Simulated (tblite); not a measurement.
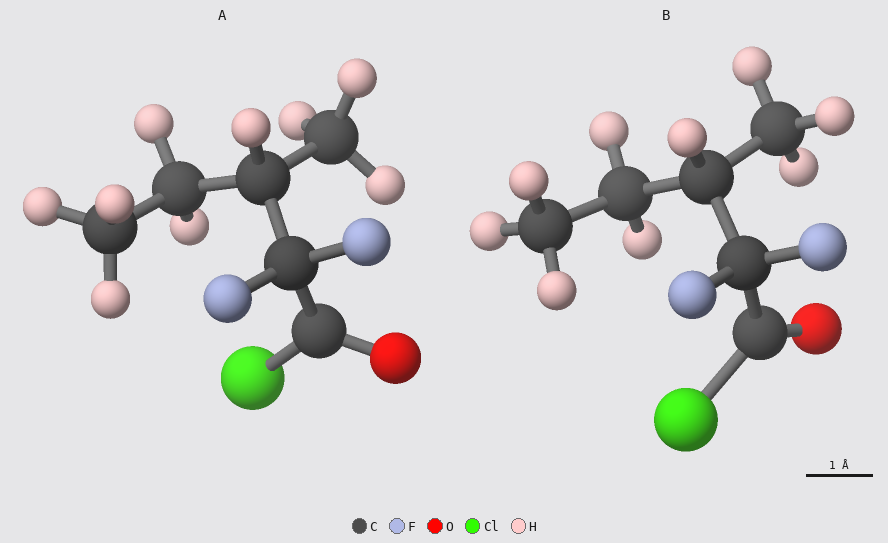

Two geometries of C₆H₉ClF₂O, drawn at one scale. One is the start of a relaxation, the other its converged end. The picture is a ball-and-stick view, seen at a tilt.

The calculation used GFN2-xTB geometry optimisation, gas phase (tblite 0.8.0). 

Question: Which geometry has the lower energy?

Answer: Structure B is the relaxed one. The Cl atom moves most after the best rigid fit: 1.37 Å. By element the largest moves are Cl 1.37 Å, H 1.14 Å, O 1.13 Å, F 0.37 Å, C 0.23 Å. Some distances before and after: C–H 1.146 → 1.087 Å, C–C 1.476 → 1.535 Å, C–O 1.238 → 1.185 Å, C–F 1.416 → 1.364 Å. Bond angles that change, for instance: C–C–Cl 125.6° → 113.5°, C–C–O 118.2° → 124.5°, C–C–F 104.1° → 110.1°. Among other motions, groups turn about C–C by about 50°, C–C by about 50°, C–C by about 20°. Over 121 geometry steps the energy falls by 26.0 kcal/mol. The run took 1.1 s on 1 thread of Arm Neoverse V1 (shared host).
